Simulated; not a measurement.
# NbC/Li₂O/ZrN, plane by plane

A film of Li₂O between NbC and ZrN, with empty space beyond the electrodes. The atoms were relaxed with PBE.

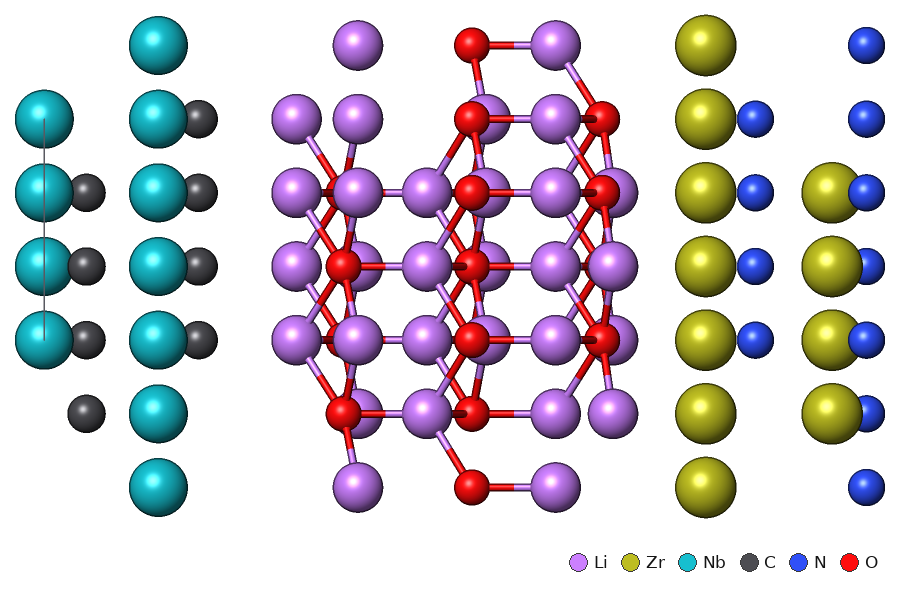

Li₂O has the fluorite structure here. Left to right the picture shows four planes of NbC, nine planes that each hold Li or O, and four planes of ZrN. From its first to its last plane the Li₂O film measures 7.03 Å. Next to it the electrodes' nearest planes stand 2.17 Å away on the left and 2.06 Å on the right. To share one net in the plane, the materials are stretched (+) or compressed (−) along the interface: NbC by +2.9 % and ZrN by +0.7 %.

| plane | atoms | distance to the next (Å) |
| --- | --- | --- |
| 1 | 1 Nb | 0.94 |
| 2 | 1 C | 1.60 |
| 3 | 1 Nb | 0.90 |
| 4 | 1 C | 2.17 |
| 5 | 1 Li | 1.05 |
| 6 | 1 O | 0.32 |
| 7 | 1 Li | 1.54 |
| 8 | 1 Li | 1.00 |
| 9 | 1 O | 0.30 |
| 10 | 1 Li | 1.55 |
| 11 | 1 Li | 1.03 |
| 12 | 1 O | 0.24 |
| 13 | 1 Li | 2.06 |
| 14 | 1 Zr | 1.10 |
| 15 | 1 N | 1.70 |
| 16 | 1 Zr | 0.76 |
| 17 | 1 N |  |

Run time: 1.7 min on 4 threads of Arm Neoverse N1, shared host (relaxation of atoms, PBE, Li6Zr2Nb2C2N2O3, 17 atoms, k-mesh 8×8×1, cutoff 420 eV).
